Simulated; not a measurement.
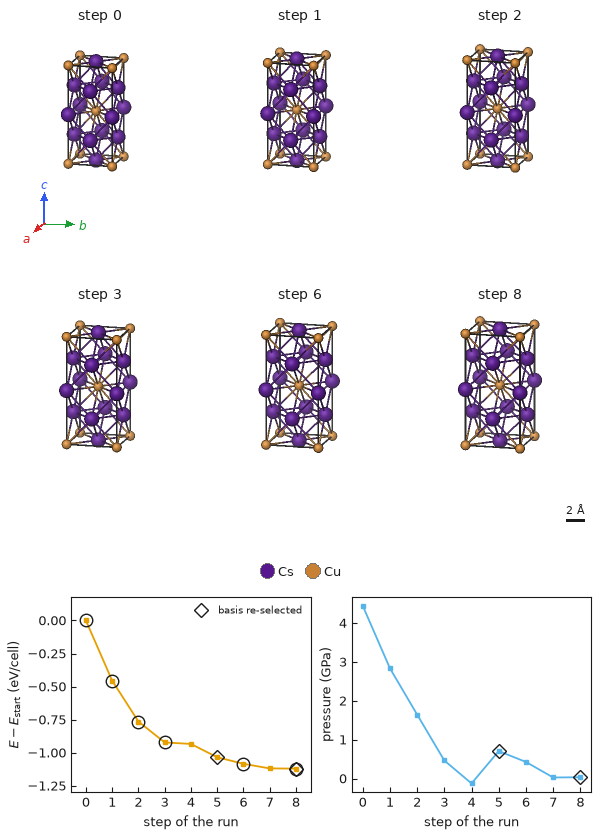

Frames of a relaxation of solid Cs$_{3}$Cu (built on the TiAl3 (D0_22)_139 type) (coarse preliminary run), marked on the history of the run. Style: ball-and-stick. Shown: the conventional cell (2 times the calculation's cell), slightly off an axis. Lengths and directions refer to the drawn axes.

Case: TiAl3 (D0_22) type (I4/mmm, No. 139).

Computed with DFT PBE, scalar-relativistic, plane waves, PAW. (plane-wave cutoff 420 eV; k-point mesh 6 × 6 × 6; occupations gaussian; smearing width 0.1 eV; no spin polarisation; cell and atoms relaxed; force threshold 0.04 eV/Å; at most 70 steps)

**Describe the path.**

No atom moves by more than 0.005 Å relative to the cell. The drawn cell changes as follows: a = b 5.119 → 6.373 Å (+24.5 %), c 11.434 → 12.965 Å (+13.4 %); the volume changes by +75.8 %. Near-neighbour distances that change, for instance: Cs–Cs 3.619 → 4.507 Å, Cs–Cu 3.619 → 4.507 Å, Cs–Cu 3.837 → 4.545 Å, Cs–Cs 3.837 → 4.545 Å. The space group stays I4/mmm (No. 139). Over 6 accepted moves (8 points after the start) the energy falls by 1.120 eV per cell of the calculation. All forces vanish by symmetry, so only the cell relaxes. The pressure goes from 4.45 to 0.03 GPa. At 2 points the geometry stayed and the basis and grid were re-selected for the new cell (energy shift of 0.101 eV per cell of the calculation at most each time). Cost: 2.3 min on 1 thread of Arm Neoverse V1, with other jobs on the host, peak memory 0.59 GiB. Energy changes below include the shifts from bases selected anew. From step 0 to 1: volume +13.3 %, energy −0.454 eV per cell of the calculation. From step 1 to 2: volume +13.0 %, energy −0.310 eV per cell of the calculation. From step 2 to 3: volume +12.0 %, energy −0.158 eV per cell of the calculation. From step 3 to 6: volume +11.2 %, energy −0.162 eV per cell of the calculation. From step 6 to 8: volume +10.2 %, energy −36.4 meV per cell of the calculation.

```csv
step,"E − E(0), meV/atom","pressure, GPa","volume, Å³/atom",note
0,0.00,4.45,37.446,
1,-113.62,2.84,42.441,
2,-191.04,1.65,47.944,
3,-230.55,0.46,53.711,
4,-233.43,-0.13,56.369,
5,-258.55,0.71,56.369,"same geometry, new basis"
6,-271.00,0.43,59.736,
7,-279.69,0.03,65.830,
8,-280.10,0.03,65.830,"same geometry, new basis"
```
